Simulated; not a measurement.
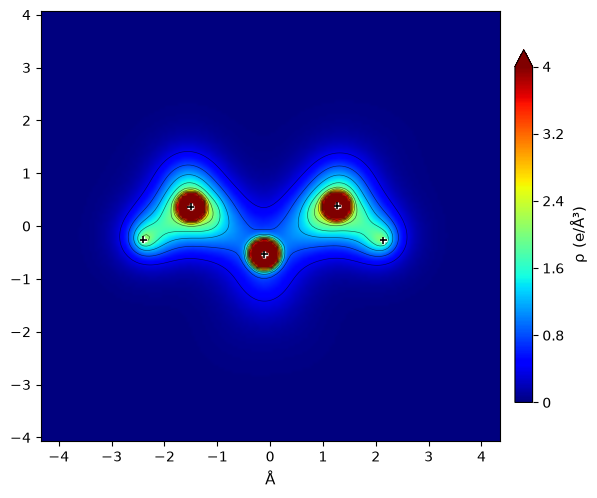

The electron density on a plane through atoms (crosses mark nuclei in the plane).

All numbers below come from an electronic-structure code, isolated molecule in a Gaussian basis; Kohn-Sham density functional theory, functional PBE0.

Candidates:
A. C6H2I2OS
B. C3H11BKN
C. C4H3Cl

Which candidate gave the map?

Candidate B: C3H11BKN on the plane of atoms C2, B4 and C3, which holds C, B and H. C–B (1.65 Å): ρ at the midpoint is about 1.2 e/Å³.

Time and hardware: 3 timed runs behind this (inputs of 8 to 17 atoms) took 8.1 to 14 s of wall time each, on 2 to 8 threads of various AMD EPYC and Intel Xeon processors. The hosts were shared, and the program was a development build.
